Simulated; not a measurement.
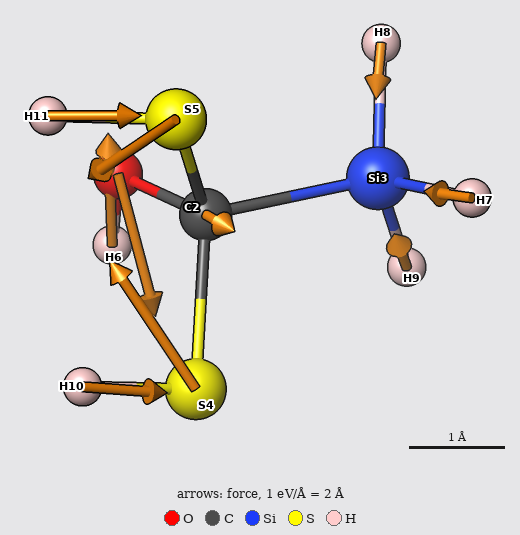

Starting geometry of CH6OS2Si with the computed forces as orange arrows. The picture is a ball-and-stick view, seen at a tilt.

The start comes from PBE-D4/def2-SVP.

The calculation used RKS PBE0-D4/def2-TZVP. Settings: force threshold 0.005 eV/Å; at most 150 steps.

**What follows when this structure is relaxed?**

It isn't relaxed: the largest force vector, on an S atom, is 0.84 eV/Å. The final displacements have little in common with the starting forces (cosine between the two patterns 0.22). An H atom moves most after the best rigid fit: 0.30 Å. Largest moves by element: H 0.30 Å, S 0.15 Å, O 0.08 Å, C 0.05 Å, Si 0.01 Å. Near-neighbour distances that change, for instance: C–S 1.860 → 1.821 Å, C–S 1.838 → 1.802 Å, H–S 1.365 → 1.346 Å, H–Si 1.505 → 1.486 Å. Among the angles between lasting bonds that change: C–S–H 93.4° → 95.8°. After 15 accepted moves (16 points after the start) the energy has fallen by 5.71 kJ/mol. Largest force component: 0.75 eV/Å at the start, 0.0016 eV/Å at the end. The line search rejected the trial step at point 6 of the run, counted from 0.

Run time: a run of the PBE0-D4/def2-TZVP relaxation behind this (11 atoms in its input) took 55 s on 4 threads of Intel Xeon 6975P-C. The command was `dft run in.yaml --threads 4 --pin off --events-out ev --progress --plain --max-ram 10444MiB`. The host was shared with other jobs. The program was a development build.
